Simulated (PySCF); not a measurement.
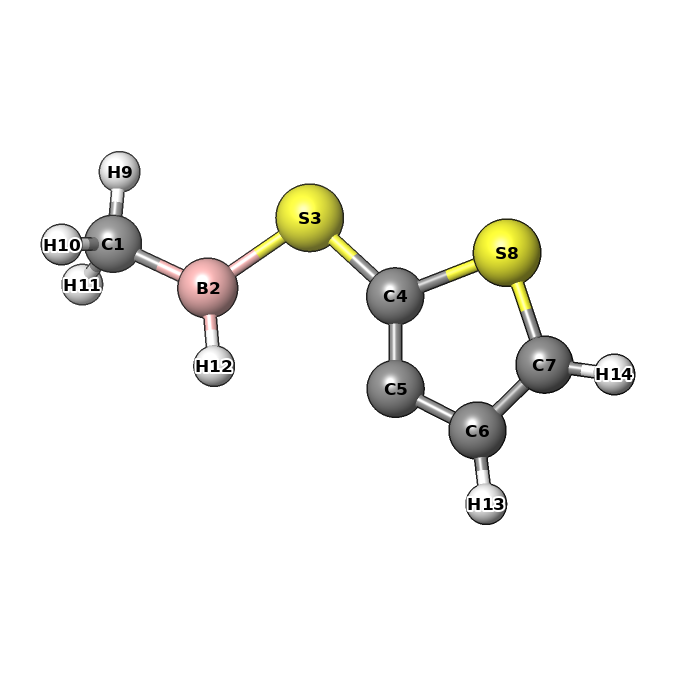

Charge 0, doublet. The computed structure is the end point of a GFN2-xTB optimisation. No frequency run is at hand to confirm it as a minimum. Method: UKS B3LYP, pcH-1 on B C H S, non-relativistic (PySCF 2.14.0).

Give the isotropic hyperfine couplings (Fermi-contact term alone) of C1, B2, S3, C4, C5, C6, C7, S8, H9, H10, H11, H12, H13, H14.

```tsv
atom	isotope	a_iso (MHz)
C1	13C	−0.1
B2	11B	6.3
S3	33S	3.3
C4	13C	27.1
C5	13C	430.7
C6	13C	40.7
C7	13C	74.0
S8	33S	3.1
H9	1H	3.1
H10	1H	−0.3
H11	1H	−0.3
H12	1H	10.8
H13	1H	22.4
H14	1H	10.0
```

The geometry is semi-empirical. Around B such bond lengths and angles can be off by a tenth of an ångström or more and by several degrees, and values that hang on the shape move with them.

Run time: the PySCF run behind this (14 atoms in its input) took 93 s of wall time on one thread of Arm Neoverse V2, with a peak memory of 0.97 GiB. The host was shared, so the time is rough.
